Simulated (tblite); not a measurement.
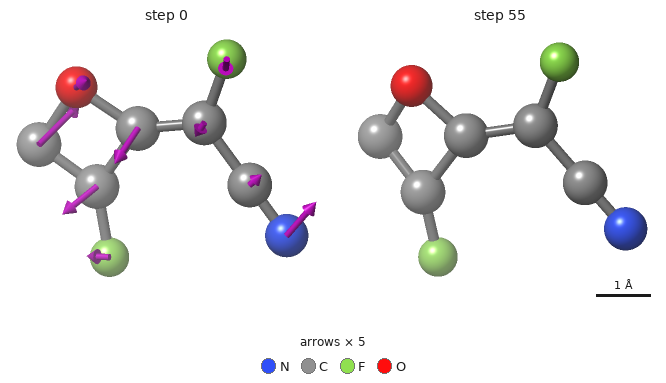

The structure of C₅NOF₂ (multiplicity 2) before (left) and after (right) a relaxation, at one scale. The purple arrows give the displacements, 5 times their true length.

A ball-and-stick model, seen at a tilt.

All numbers below come from GFN2-xTB geometry optimisation, gas phase (tblite). 

What changed between the two?

Answer. Over 55 geometry steps the energy falls by 0.486 eV. The largest move after the best rigid fit is that of a C atom, 0.26 Å. Largest moves by element: C 0.26 Å, N 0.18 Å, O 0.15 Å, F 0.13 Å. Near-neighbour distances that change, for instance: C–F 1.379 → 1.313 Å, C–N 1.173 → 1.145 Å, C–C 1.439 → 1.415 Å, C–C 1.322 → 1.345 Å. Among the angles between lasting bonds that change: C–C–O 140.5° → 129.6°, C–C–C 91.8° → 83.0°, C–O–C 92.3° → 84.7°. Cost: 0.26 s on 1 thread of Arm Neoverse V1, with other jobs on the host.
